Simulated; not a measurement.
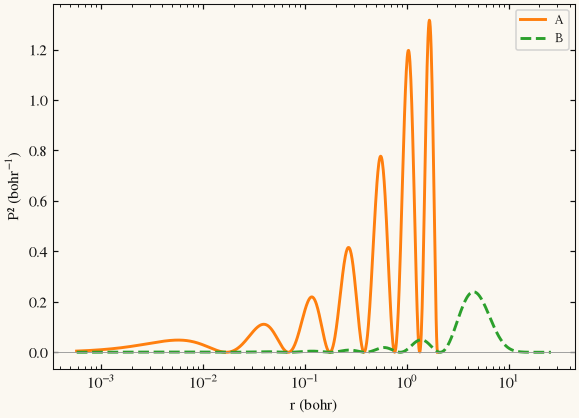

The neutral francium atom in [Rn] 7s1 (high spin) was computed in two surroundings: the free atom or ion; the hard spherical wall at 2 bohr. Computed with the in-house radial solver: scalar-relativistic Kohn-Sham, LDA (Slater exchange, Perdew-Wang correlation), spin-polarised, spherical densities, finite nucleus.

The plot shows P² of the 7s up orbital in both runs (large components where relativistic).

Question: Assign A and B.

Answer: A is the hard spherical wall at 2 bohr (⟨r⟩ = 1.20 bohr, eigenvalue 284.3 eV); B is the free atom or ion (⟨r⟩ = 5.33 bohr, eigenvalue −2.49 eV). The tighter surroundings squeeze the orbital.

Time and hardware: of two timed runs behind this, the shorter took 0.35 s of wall time and the longer 0.41 s, on one thread (processor not recorded).
